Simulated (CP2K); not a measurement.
# NEXAFS of 4-formylpyridine from linear-response TDDFT, part 2 of 2

Where do the core excitations of 4-formylpyridine lie (C K edge), and which settings decide that?

CP2K 2026.2; core excitations of 4-formylpyridine by linear-response TDDFT with core-valence separation.

So far. Step 2 (Geometry): The optimisation converged. Bond lengths (Å): O1–C2 1.223, C2–C3 1.484, C3–C4 1.399, C3–C8 1.401, C4–C5 1.397, C5–N6 1.343, N6–C7 1.348, C7–C8 1.393, C–H 1.089 to 1.118.

### Step 4. GW2X correction, C K edge

Level of this step: core excitations by linear-response TDDFT with core-valence separation, all-electron GAPW, PBEh(45%), GW2X correction of the core level (CP2K).

Changed: GW2X switched on. The orbitals of the earlier run with this functional and basis are copied in, so most of the SCF is skipped.

Contents of run.inp:

```
&GLOBAL
  PROJECT mol
  RUN_TYPE ENERGY
  PRINT_LEVEL LOW
  PREFERRED_DIAG_LIBRARY SCALAPACK
&END GLOBAL
&FORCE_EVAL
  &DFT
    BASIS_SET_FILE_NAME EMSL_BASIS_SETS
    POTENTIAL_FILE_NAME POTENTIAL
    AUTO_BASIS RI_XAS MEDIUM
    CHARGE 0
    &MGRID
      CUTOFF 300
      REL_CUTOFF 50
      NGRIDS 5
    &END MGRID
    &QS
      METHOD GAPW
    &END QS
    &POISSON
      PERIODIC NONE
      PSOLVER WAVELET
    &END POISSON
    &SCF
      SCF_GUESS RESTART
      EPS_SCF 1.0E-07
      MAX_SCF 60
    &END SCF
    &XC
      &XC_FUNCTIONAL
        &HYB_GGA_XC_PBEH
          _BETA 0.45
        &END HYB_GGA_XC_PBEH
      &END XC_FUNCTIONAL
      &HF
        FRACTION 0.45
        &MEMORY
          MAX_MEMORY 4800
        &END MEMORY
      &END HF
    &END XC
    &XAS_TDP
      &DONOR_STATES
        DEFINE_EXCITED BY_INDEX
        ATOM_LIST 2 3 4 5
        STATE_TYPES 1s 1s 1s 1s
        N_SEARCH 8
        LOCALIZE
      &END DONOR_STATES
      TAMM_DANCOFF T
      N_EXCITED 30
      GRID C 150 200
      &KERNEL
        RI_REGION 3
        &XC_FUNCTIONAL
          &HYB_GGA_XC_PBEH
            _BETA 0.45
          &END HYB_GGA_XC_PBEH
        &END XC_FUNCTIONAL
        &EXACT_EXCHANGE
          FRACTION 0.45
        &END EXACT_EXCHANGE
      &END KERNEL
      &GW2X
      &END GW2X
    &END XAS_TDP
    &LOCALIZE
    &END LOCALIZE
  &END DFT
  &SUBSYS
    &CELL
      ABC 13 13 13
      PERIODIC NONE
    &END CELL
    &TOPOLOGY
      &CENTER_COORDINATES
      &END CENTER_COORDINATES
    &END TOPOLOGY
    &COORD
      O     2.842512    0.988642    0.051761
      C     2.145363   -0.011354   -0.045163
      C     0.661802    0.003370   -0.019144
      C    -0.056412   -1.194243   -0.106469
      C    -1.451890   -1.139516   -0.065006
      N    -2.143946    0.006101    0.051248
      C    -1.438845    1.152138    0.129950
      C    -0.047308    1.205672    0.100477
      H     2.607165   -1.022859   -0.158664
      H     0.462901   -2.149400   -0.201928
      H    -2.046809   -2.053784   -0.127188
      H    -2.029011    2.066761    0.221957
      H     0.494477    2.148472    0.168168
    &END COORD
    &KIND O
      BASIS_SET aug-cc-pVDZ
      POTENTIAL ALL
    &END KIND
    &KIND C
      BASIS_SET aug-cc-pVDZ
      POTENTIAL ALL
    &END KIND
    &KIND N
      BASIS_SET aug-cc-pVDZ
      POTENTIAL ALL
    &END KIND
    &KIND H
      BASIS_SET aug-cc-pVDZ
      POTENTIAL ALL
    &END KIND
  &END SUBSYS
&END FORCE_EVAL
```

Command:

```console
> OMP_NUM_THREADS=2 cp2k.psmp -i run.inp -o run.out
```

Numbers of over 12 decimals in the logs are rounded to 6 here.

The program printed:

```text
 [... SCF ...]
 Total energy:                                              -361.254563
 [...]
  # Start of calculations for donor state of type 1s for atom   3 of kind C
    The following localized MO(s) have been associated with the donor state(s)
    based on the overlap with the components of a minimal STO basis:
                                             Spin   MO index     overlap(sum)
                                                1          6          0.97872
    The next best overlap for spin 1 is 0.00000 for MO with index    1
    Mulliken population analysis retricted to the associated MO(s) yields:
                                                  Spin  MO index     charge
                                                     1         6      0.977
    - GW2X correction for donor MO with spin  1 and MO index    6:
                             iteration                convergence (eV)
                                     1                       11.379336
                                     2                        2.110879
                                     3                        0.028412
                                     4                        0.000005
      Final GW2X shift for this donor MO (eV):   5.588564
    Calculations done:
    First singlet XAS excitation energy (eV):                286.528015
    Ionization potentials for XPS (GW2X):                    292.810144
  # Start of calculations for donor state of type 1s for atom   4 of kind C
    The following localized MO(s) have been associated with the donor state(s)
    based on the overlap with the components of a minimal STO basis:
                                             Spin   MO index     overlap(sum)
                                                1          7          0.97188
    The next best overlap for spin 1 is 0.00000 for MO with index    1
    Mulliken population analysis retricted to the associated MO(s) yields:
                                                  Spin  MO index     charge
                                                     1         7      0.970
    - GW2X correction for donor MO with spin  1 and MO index    7:
                             iteration                convergence (eV)
[...]
Final GW2X shift for this donor MO (eV):   5.805787
    Calculations done:
    First singlet XAS excitation energy (eV):                286.754999
    Ionization potentials for XPS (GW2X):                    292.815675
  # Computing the RI 3-center Exchange integrals for batch    2(/   2) of 2 atoms of kind: C
  # Start of calculations for donor state of type 1s for atom   2 of kind C
    The following localized MO(s) have been associated with the donor state(s)
    based on the overlap with the components of a minimal STO basis:
                                             Spin   MO index     overlap(sum)
                                                1          3          0.99142
    The next best overlap for spin 1 is 0.00000 for MO with index    1
    Mulliken population analysis retricted to the associated MO(s) yields:
                                                  Spin  MO index     charge
                                                     1         3      0.991
    - GW2X correction for donor MO with spin  1 and MO index    3:
                             iteration                convergence (eV)
[...]
Final GW2X shift for this donor MO (eV):   6.718461
    Calculations done:
    First singlet XAS excitation energy (eV):                288.121703
    Ionization potentials for XPS (GW2X):                    295.733878
  # Start of calculations for donor state of type 1s for atom   5 of kind C
    The following localized MO(s) have been associated with the donor state(s)
    based on the overlap with the components of a minimal STO basis:
                                             Spin   MO index     overlap(sum)
                                                1          4          0.98389
    The next best overlap for spin 1 is 0.00000 for MO with index    1
    Mulliken population analysis retricted to the associated MO(s) yields:
                                                  Spin  MO index     charge
                                                     1         4      0.983
    - GW2X correction for donor MO with spin  1 and MO index    4:
                             iteration                convergence (eV)
[...]
3                        0.031163
                                     4                        0.000006
      Final GW2X shift for this donor MO (eV):   5.790362
    Calculations done:
    First singlet XAS excitation energy (eV):                287.405010
    Ionization potentials for XPS (GW2X):                    293.323494
  !===========================================================================!
  !     End of TDDFPT driven X-rays absorption spectroscopy calculations      !
  !===========================================================================!
 ENERGY| Total FORCE_EVAL ( QS ) energy [hartree]           -359.443959
```

Run time: 52 s. Hardware: 2 threads of Arm Neoverse V1, shared host; peak memory 2.9 GiB.

The closing ENERGY line (-359.444 Ha) differs from the SCF total energy (-361.255 Ha); it is printed after the GW2X step and isn't used here.

Against PBEh(45%) in aug-cc-pVDZ, the leading lines move by +6.72 eV (C2, to 288.12), +5.59 eV (C3, to 286.53), +5.80 eV (C4, to 286.75) and +5.78 eV (C5, to 287.40).

```tsv
atom	GW2X shift (eV)	core ionisation energy (eV)	leading line (eV)	term value (eV)
C2	6.72	295.73	288.12	7.61
C3	5.59	292.81	286.53	6.28
C4	5.81	292.82	286.75	6.07
C5	5.79	293.32	287.40	5.92
```

### Step 5. Another functional, C K edge

Changed: functional from PBEh(45%) to PBEh(60%).

Contents of run.inp:

```
&GLOBAL
  PROJECT mol
  RUN_TYPE ENERGY
  PRINT_LEVEL LOW
  PREFERRED_DIAG_LIBRARY SCALAPACK
&END GLOBAL
&FORCE_EVAL
  &DFT
    BASIS_SET_FILE_NAME EMSL_BASIS_SETS
    POTENTIAL_FILE_NAME POTENTIAL
    AUTO_BASIS RI_XAS MEDIUM
    CHARGE 0
    &MGRID
      CUTOFF 300
      REL_CUTOFF 50
      NGRIDS 5
    &END MGRID
    &QS
      METHOD GAPW
    &END QS
    &POISSON
      PERIODIC NONE
      PSOLVER WAVELET
    &END POISSON
    &SCF
      SCF_GUESS ATOMIC
      EPS_SCF 1.0E-07
      MAX_SCF 60
    &END SCF
    &XC
      &XC_FUNCTIONAL
        &HYB_GGA_XC_PBEH
          _BETA 0.60
        &END HYB_GGA_XC_PBEH
      &END XC_FUNCTIONAL
      &HF
        FRACTION 0.6
        &MEMORY
          MAX_MEMORY 4800
        &END MEMORY
      &END HF
    &END XC
    &XAS_TDP
      &DONOR_STATES
        DEFINE_EXCITED BY_INDEX
        ATOM_LIST 2 3 4 5
        STATE_TYPES 1s 1s 1s 1s
        N_SEARCH 8
        LOCALIZE
      &END DONOR_STATES
      TAMM_DANCOFF T
      N_EXCITED 30
      GRID C 150 200
      &KERNEL
        RI_REGION 3
        &XC_FUNCTIONAL
          &HYB_GGA_XC_PBEH
            _BETA 0.60
          &END HYB_GGA_XC_PBEH
        &END XC_FUNCTIONAL
        &EXACT_EXCHANGE
          FRACTION 0.6
        &END EXACT_EXCHANGE
      &END KERNEL
    &END XAS_TDP
    &LOCALIZE
    &END LOCALIZE
  &END DFT
  &SUBSYS
    &CELL
      ABC 13 13 13
      PERIODIC NONE
    &END CELL
    &TOPOLOGY
      &CENTER_COORDINATES
      &END CENTER_COORDINATES
    &END TOPOLOGY
    &COORD
      O     2.842512    0.988642    0.051761
      C     2.145363   -0.011354   -0.045163
      C     0.661802    0.003370   -0.019144
      C    -0.056412   -1.194243   -0.106469
      C    -1.451890   -1.139516   -0.065006
      N    -2.143946    0.006101    0.051248
      C    -1.438845    1.152138    0.129950
      C    -0.047308    1.205672    0.100477
      H     2.607165   -1.022859   -0.158664
      H     0.462901   -2.149400   -0.201928
      H    -2.046809   -2.053784   -0.127188
      H    -2.029011    2.066761    0.221957
      H     0.494477    2.148472    0.168168
    &END COORD
    &KIND O
      BASIS_SET aug-cc-pVDZ
      POTENTIAL ALL
    &END KIND
    &KIND C
      BASIS_SET aug-cc-pVDZ
      POTENTIAL ALL
    &END KIND
    &KIND N
      BASIS_SET aug-cc-pVDZ
      POTENTIAL ALL
    &END KIND
    &KIND H
      BASIS_SET aug-cc-pVDZ
      POTENTIAL ALL
    &END KIND
  &END SUBSYS
&END FORCE_EVAL
```

The program printed:

```text
 [... SCF ...]
 Total energy:                                              -361.271926
 [...]
  # Start of calculations for donor state of type 1s for atom   3 of kind C
    The following localized MO(s) have been associated with the donor state(s)
    based on the overlap with the components of a minimal STO basis:
                                             Spin   MO index     overlap(sum)
                                                1          6          0.98232
[...]
Mulliken population analysis retricted to the associated MO(s) yields:
                                                  Spin  MO index     charge
                                                     1         4      0.986
    Calculations done:
    First singlet XAS excitation energy (eV):                285.621676
  !===========================================================================!
  !     End of TDDFPT driven X-rays absorption spectroscopy calculations      !
  !===========================================================================!
 ENERGY| Total FORCE_EVAL ( QS ) energy [hartree]           -361.271926
```

It took 2.1 min on 2 threads; peak memory 2.6 GiB.

Against PBEh(45%) in aug-cc-pVDZ, the leading lines move by +3.76 eV (C2, to 285.16), +4.21 eV (C3, to 285.15), +4.16 eV (C4, to 285.11) and +4.00 eV (C5, to 285.62); the strength of C2's goes from 0.0603 to 0.0710. The next line of C2 over the strength cut lies 6.31 eV higher, against 4.94.

### Step 6. Another basis, C K edge

Changed: basis from aug-cc-pVDZ to 6-31G*.

Contents of run.inp:

```
&GLOBAL
  PROJECT mol
  RUN_TYPE ENERGY
  PRINT_LEVEL LOW
  PREFERRED_DIAG_LIBRARY SCALAPACK
&END GLOBAL
&FORCE_EVAL
  &DFT
    BASIS_SET_FILE_NAME EMSL_BASIS_SETS
    POTENTIAL_FILE_NAME POTENTIAL
    AUTO_BASIS RI_XAS MEDIUM
    CHARGE 0
    &MGRID
      CUTOFF 300
      REL_CUTOFF 50
      NGRIDS 5
    &END MGRID
    &QS
      METHOD GAPW
    &END QS
    &POISSON
      PERIODIC NONE
      PSOLVER WAVELET
    &END POISSON
    &SCF
      SCF_GUESS ATOMIC
      EPS_SCF 1.0E-07
      MAX_SCF 60
    &END SCF
    &XC
      &XC_FUNCTIONAL
        &HYB_GGA_XC_PBEH
          _BETA 0.45
        &END HYB_GGA_XC_PBEH
      &END XC_FUNCTIONAL
      &HF
        FRACTION 0.45
        &MEMORY
          MAX_MEMORY 4800
        &END MEMORY
      &END HF
    &END XC
    &XAS_TDP
      &DONOR_STATES
        DEFINE_EXCITED BY_INDEX
        ATOM_LIST 2 3 4 5
        STATE_TYPES 1s 1s 1s 1s
        N_SEARCH 8
        LOCALIZE
      &END DONOR_STATES
      TAMM_DANCOFF T
      N_EXCITED 30
      GRID C 150 200
      &KERNEL
        RI_REGION 3
        &XC_FUNCTIONAL
          &HYB_GGA_XC_PBEH
            _BETA 0.45
          &END HYB_GGA_XC_PBEH
        &END XC_FUNCTIONAL
        &EXACT_EXCHANGE
          FRACTION 0.45
        &END EXACT_EXCHANGE
      &END KERNEL
    &END XAS_TDP
    &LOCALIZE
    &END LOCALIZE
  &END DFT
  &SUBSYS
    &CELL
      ABC 13 13 13
      PERIODIC NONE
    &END CELL
    &TOPOLOGY
      &CENTER_COORDINATES
      &END CENTER_COORDINATES
    &END TOPOLOGY
    &COORD
      O     2.842512    0.988642    0.051761
      C     2.145363   -0.011354   -0.045163
      C     0.661802    0.003370   -0.019144
      C    -0.056412   -1.194243   -0.106469
      C    -1.451890   -1.139516   -0.065006
      N    -2.143946    0.006101    0.051248
      C    -1.438845    1.152138    0.129950
      C    -0.047308    1.205672    0.100477
      H     2.607165   -1.022859   -0.158664
      H     0.462901   -2.149400   -0.201928
      H    -2.046809   -2.053784   -0.127188
      H    -2.029011    2.066761    0.221957
      H     0.494477    2.148472    0.168168
    &END COORD
    &KIND O
      BASIS_SET 6-31G*
      POTENTIAL ALL
    &END KIND
    &KIND C
      BASIS_SET 6-31G*
      POTENTIAL ALL
    &END KIND
    &KIND N
      BASIS_SET 6-31G*
      POTENTIAL ALL
    &END KIND
    &KIND H
      BASIS_SET 6-31G*
      POTENTIAL ALL
    &END KIND
  &END SUBSYS
&END FORCE_EVAL
```

The program printed:

```text
 [... SCF ...]
 Total energy:                                              -361.202339
 [...]
  # Start of calculations for donor state of type 1s for atom   3 of kind C
    The following localized MO(s) have been associated with the donor state(s)
    based on the overlap with the components of a minimal STO basis:
                                             Spin   MO index     overlap(sum)
                                                1          6          0.99762
[...]
Mulliken population analysis retricted to the associated MO(s) yields:
                                                  Spin  MO index     charge
                                                     1         4      1.000
    Calculations done:
    First singlet XAS excitation energy (eV):                281.631989
  !===========================================================================!
  !     End of TDDFPT driven X-rays absorption spectroscopy calculations      !
  !===========================================================================!
 ENERGY| Total FORCE_EVAL ( QS ) energy [hartree]           -361.202339
```

Wall time 40 s (2 threads); peak memory 1.3 GiB.

Against PBEh(45%) in aug-cc-pVDZ, the leading lines move by +0.02 eV (C2, to 281.42), +0.02 eV (C3, to 280.96), +0.06 eV (C4, to 281.01) and +0.01 eV (C5, to 281.63). The next line of C2 over the strength cut lies 5.07 eV higher, against 4.94.

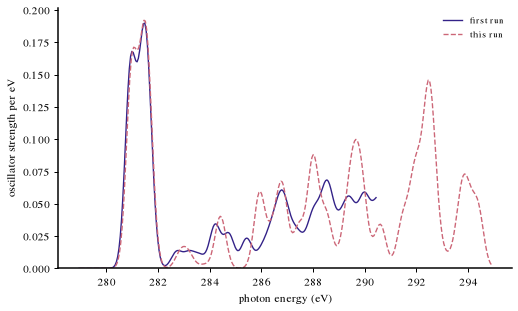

This run beside the first.

### Step 7. The C K edge level by level

```tsv
level	exact exchange (%)	C2 (eV)	C3 (eV)	C4 (eV)	C5 (eV)
PBEh(45%)	45	281.40	280.94	280.95	281.62
PBEh(60%)	60	285.16	285.15	285.11	285.62
PBEh(45%) + GW2X	45	288.12	286.53	286.75	287.40
```

Leading lines.

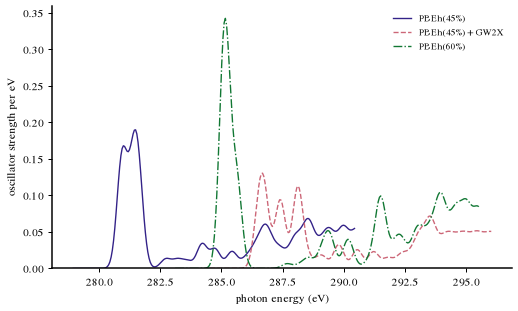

The spectrum at each level.

### Step 8. Outcome

```yaml
c_1s_ionisation_energy_pbeh_45_gw2x: C2 295.73, C3 292.81, C4 292.82 and C5 293.32 eV
c_k_edge_leading_lines_pbeh_45_gw2x: C2 288.12 eV, C3 286.53 eV, C4 286.75 eV and C5 287.40 eV
```

At the C K edge the leading line of C2 moves from 281.4 eV (PBEh(45%)) to 285.2 eV (PBEh(60%)); with GW2X it lies at 288.1 eV (PBEh(45%)). At PBEh(45%) + GW2X the leading lines run from C3 (bonded to 3 C) to C2 (bonded to C, O and H) over 1.59 eV. Lines are vertical, at one geometry, with no vibrational structure. GW2X ionisation energies and lines can be off by 1 to 2 eV either way, and a good line position may hide errors that cancel. Atoms with the same bonds but other surroundings in this conformer are left out. These values hold no scalar relativity, about 0.1 eV for C 1s. Rydberg lines, and the discretised continuum above threshold, depend on the basis and the box.

[Banner, clock and machine lines of the logs are left out without a mark of their own.]

[Logs are printed without paths, hosts, clocks, repeated set-up lines and the standing remarks that a program may print on its own settings, such as how far it seeks lower states.]

[Hosts, paths, dates, database ids (printed as entryN), source tags and the programs' standing remarks are cut or masked in the printed files.]
